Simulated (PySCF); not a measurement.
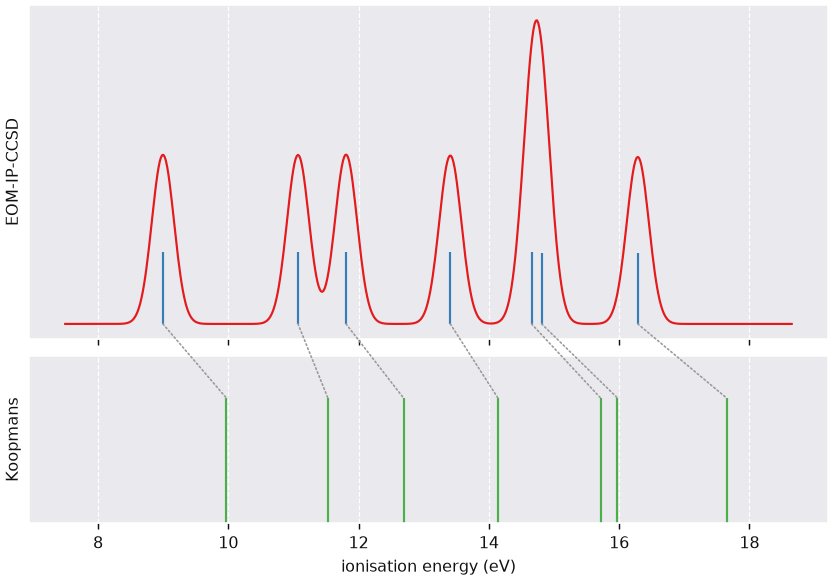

Valence photoelectron lines of CH₆AlN, SMILES C[NH][AlH2], singlet: vertical EOM-IP-CCSD/aug-cc-pVDZ (frozen core, PySCF 2.14.0, at a PBE0-D3(BJ)/def2-SVP geometry (no frequency check); 7 lines, one for each of the 7 highest orbitals, so a line of a deeper orbital can be missing among them) above, Hartree-Fock orbital energies with the sign turned below, non-relativistic; dotted lines join each line to its leading orbital. Stick heights are one-hole weights (summed over degenerate lines), not cross-sections; Gaussian width 0.40 eV.

**Do correlation and relaxation change the order of the lines?**

Not among these holes, which come in the order of the orbitals, HOMO, HOMO−1, HOMO−2, HOMO−3, HOMO−4, HOMO−5, HOMO−6.

**List the lines.**

| hole | EOM-IP-CCSD (eV) | Koopmans (eV) | one-hole weight |
| --- | --- | --- | --- |
| HOMO | 9.00 | 9.97 | 0.95 |
| HOMO-1 | 11.07 | 11.53 | 0.94 |
| HOMO-2 | 11.81 | 12.69 | 0.95 |
| HOMO-3 | 13.41 | 14.14 | 0.94 |
| HOMO-4 | 14.66 | 15.72 | 0.95 |
| HOMO-5 | 14.81 | 15.97 | 0.93 |
| HOMO-6 | 16.29 | 17.65 | 0.93 |

Known limits of this run: small basis, so the lines can lie some tenths of an eV too low.

Cost: the PySCF run behind this (9 atoms in its input) took 61 s of wall time on one thread of Arm Neoverse V2, with a peak memory of 1.5 GiB. The host was shared, so the time is rough.
